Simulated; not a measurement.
# Amorphous 79Al₂O₃–21HfO₂ (mol %): pair distribution functions

Amorphous 79Al₂O₃–21HfO₂ (mol %) at 4.07 g/cm³. 110 atoms were held at 5000 K as a melt, then quenched to 300 K at 50 K/ps, with the pair potential of Pedone and co-workers (2006); then Hf took the place of Zr. After that cell and atoms were relaxed with PBE, which took the density from 3.94 to 4.07 g/cm³. g(r) compares the number of pairs at each distance with that of a uniform spread of atoms; distances are smeared by 0.07 Å. Other pairs aren't drawn.

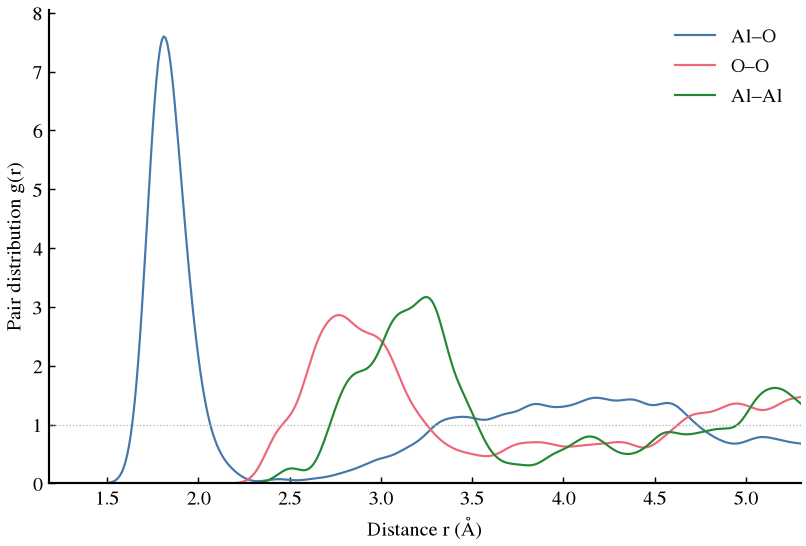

The Al–O bonds average 1.86 Å, with a spread of 0.09 Å. Any cutoff between 2.19 and 2.41 Å counts the same neighbours: 4.66 for each Al atom on average. Beyond 5.3 Å, half the width of the box, the cell's own copies would show.

Unless a measurement is named, the values are calculated.

Cost of the run (cell relaxation, PBE, Hf5Al38O67, 110 atoms, k-mesh 1×1×1, cutoff 420 eV): 99 s of wall time on 4 threads of Intel Xeon Platinum 8375C at 2.90GHz (Ice Lake), shared host.
